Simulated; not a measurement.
# H₂Cl (doublet): inputs that go wrong at distance H1–H2 along a hydrogen transfer = 0.745 Å

2 inputs are run for H₂Cl (doublet) as typed; the log has to tell whether the result can be used and what must change.

The runs use an electronic-structure code, Gaussian basis; the settings change from run to run.

## 1. The geometry

The geometry derives from fragments relaxed apart (PBE0/def2-TZVP) and kept rigid, so it is no stationary point. A hydrogen atom is moved between rigid fragments.

3 atoms, charge 0, spin multiplicity 2.

Atoms are counted from 1 here; the program's logs count them from 0.

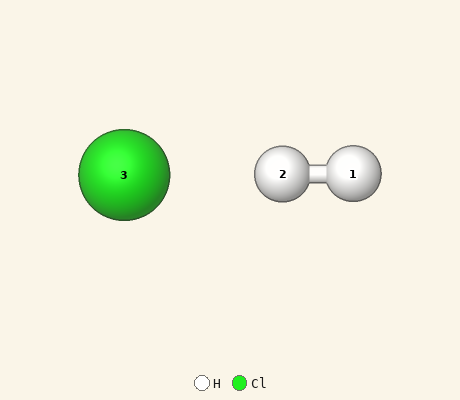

The structure; hydrogen white, chlorine green; atoms are numbered from 1 in the order of the file.

As a file:

```xyz
3

H     0.0000    0.0000   -1.0520
H     0.0000    0.0000   -0.3070
Cl    0.0000    0.0000    1.3590
```

## 2. Attempt 1

Contents of in.yaml:

```yaml
crystal:
  periodic: [false, false, false]
  atoms:
    - {symbol: H, position_ang: [0.000000, 0.000000, -1.052000]}
    - {symbol: H, position_ang: [0.000000, 0.000000, -0.307000]}
    - {symbol: Cl, position_ang: [0.000000, 0.000000, 1.359000]}
basis:
  gaussian: {orbitals: def2-SVPD}
magnetization: {spin_polarized: false, initial_magnetization: 1}
correlation: {method: fic_mrcisd_q, electrons: outside_noble_gas, active_space: {window: {electrons: 3, orbitals: 3}, states: [{multiplicity: 2, weights: [1, 1]}], root: 5}}
```

Command:

```bash
$ dft run in.yaml --threads 1 --pin off --events-out ev --progress --plain --max-ram 2393MiB
```

The program printed:

```text
Error: the active space averages no state 5, counted from zero
```

It took 0.03 s on 1 thread of Intel Xeon Platinum 8375C at 2.90GHz, shared host.

Diagnosis: The run was refused. The root asked for lies beyond the states averaged. Cure: average more states or name a lower root.

## 3. Attempt 2

Contents of in.yaml:

```yaml
crystal:
  periodic: [false, false, false]
  atoms:
    - {symbol: H, position_ang: [0.000000, 0.000000, -1.052000]}
    - {symbol: H, position_ang: [0.000000, 0.000000, -0.307000]}
    - {symbol: Cl, position_ang: [0.000000, 0.000000, 1.359000]}
basis:
  gaussian: {orbitals: STO-3G}
magnetization: {spin_polarized: false, initial_magnetization: 1}
correlation: {method: fic_mrcisd_q, electrons: outside_noble_gas}
scf: {lower_state_search: full}
```

Launched as before.

The program printed:

```text
Error: this correlation method needs an active space: name one as the reference
```

Wall time 0.03 s (1 thread of Intel Xeon Platinum 8375C at 2.90GHz, shared host).

What is wrong: The run was refused. This method needs an active space and has none. To mend it, add an active_space block.

## 4. How the runs ended

```
attempt                    level    ended                                               cause    time
      1  MRCISD+Q(3,3)/def2-SVPD  refused  the root asked for lies beyond the states averaged  0.03 s
      2    'fic_mrcisd_q'/STO-3G  refused      this method needs an active space and has none  0.03 s
```

2 refused.
